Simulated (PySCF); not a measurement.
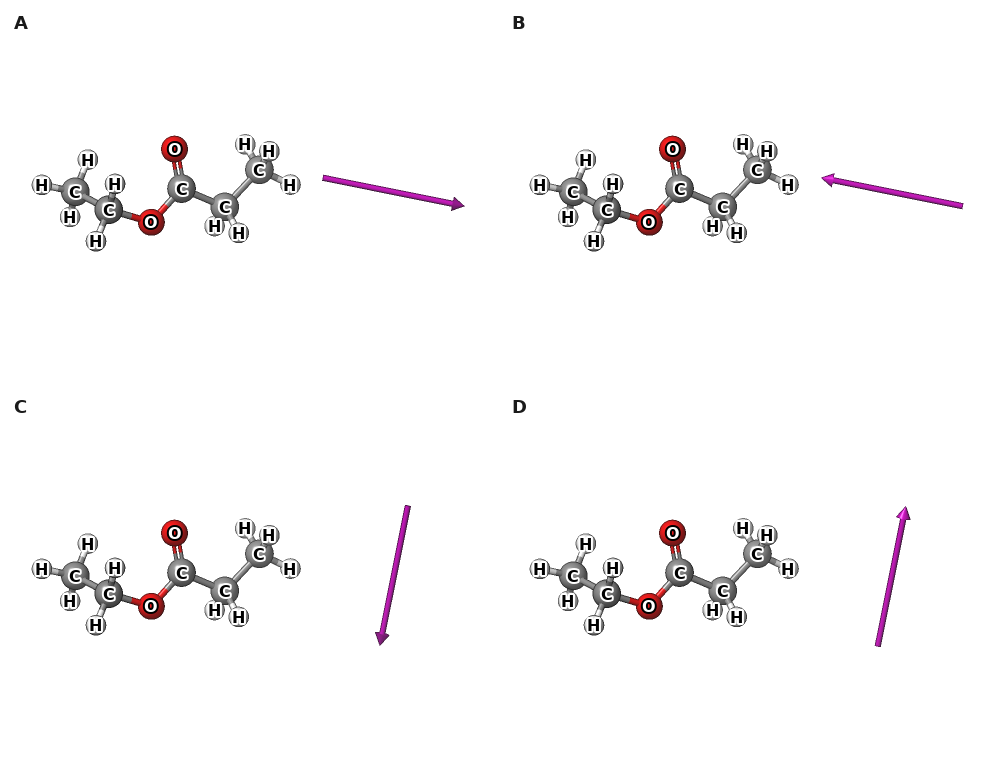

The same molecule four times, each with an arrow. Computed geometry: PBE0-D3(BJ)/def2-SVP optimisation. No frequency run is at hand to confirm it as a minimum. Level of theory: CAM-B3LYP/def2-SVPD, gas phase (PySCF 2.14.0).

Which arrow points along the dipole moment, from the negative to the positive end?

C. The dipole moment is 1.78 D.

Time and hardware: the TDDFT CAM-B3LYP/def2-SVPD run behind this (17 atoms in its input) took 2.9 min of wall time on one thread (processor not recorded).
